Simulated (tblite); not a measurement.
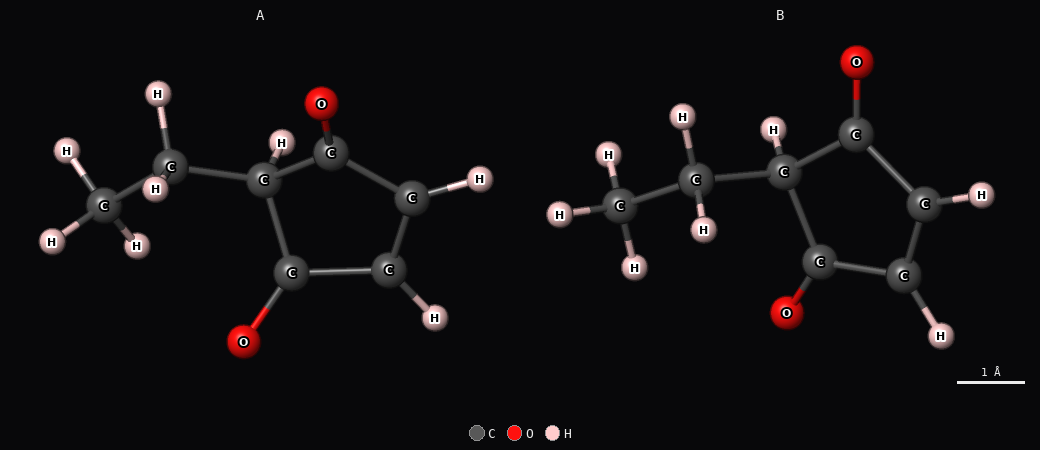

Two geometries of C7H8O2, drawn at one scale. One is the start of a relaxation, the other its converged end. Style: ball-and-stick. Shown at a tilt.

These are results of GFN2-xTB geometry optimisation, gas phase in tblite 0.8.0, not measurements. 

> Which of the two is the end point?

Structure B is the relaxed one. The atom that moves furthest after the best rigid fit is an O atom (1.18 Å). Largest moves by element: O 1.18 Å, H 0.76 Å, C 0.48 Å. Among the contacts that change: C–O 1.276 → 1.203 Å, C–O 1.251 → 1.203 Å, C–C 1.496 → 1.541 Å, C–C 1.477 → 1.519 Å. Bond angles that change, for instance: C–C–H 115.5° → 108.9°, C–C–H 105.0° → 110.8°, C–C–H 114.0° → 108.4°. Among other motions, torsion angles change about C–C by about 50°, C–C by about 45°, C–C by about 45°. The energy falls by 0.901 eV in 122 geometry steps.

The GFN2-xTB geometry optimisation behind this (17 atoms in its input) took 0.94 s (wall time) on one thread of AMD EPYC 7B13, with a peak memory of 0.18 GiB. The host was shared, so the time is rough.
